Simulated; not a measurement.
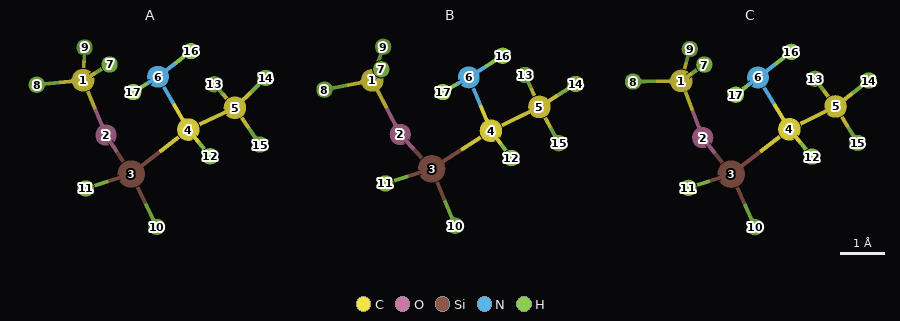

3 geometries from one relaxation of C₃H₁₁NOSi, in shuffled order. A ball-and-stick model, seen from a free direction.

The run was meant to prepare an end point of a later path (torsion) calculation, from a guessed geometry; whether the relaxed structure still is that end point isn't judged here.

Theory: RKS LDA/STO-3G. Set-up: no spin polarisation; force threshold 0.015 eV/Å; at most 40 steps.

Q: Put them in the order of the run, from the start to the converged end.

A: B, C, A. They are steps 0, 3, 9, at +90.4 kJ/mol, +4.01 kJ/mol relative to the last. The largest move after the best rigid fit is that of H7, 0.66 Å. Largest moves by element: H 0.66 Å, C 0.31 Å, N 0.29 Å, O 0.17 Å, Si 0.12 Å. Near-neighbour distances that change, for instance: O2–Si3 1.650 → 1.713 Å, Si3–H11 1.523 → 1.461 Å, C1–H7 1.077 → 1.136 Å, C1–O2 1.423 → 1.470 Å. Bond angles that change, for instance: C1–O2–Si3 118.5° → 106.2°, O2–Si3–C4 117.8° → 109.4°, O2–C1–H9 114.1° → 107.5°. Among other motions, groups turn about C1–O2 by about 25°. The energy falls by 90.4 kJ/mol in 9 geometry steps. Largest force component: 3 eV/Å at the start, 0.0093 eV/Å at the end. The run took 61 s on 1 thread of Arm Neoverse N1, with other jobs on the host, peak memory 0.15 GiB.

Limits of the set-up: STO-3G is a minimal basis, so the numbers are rough.
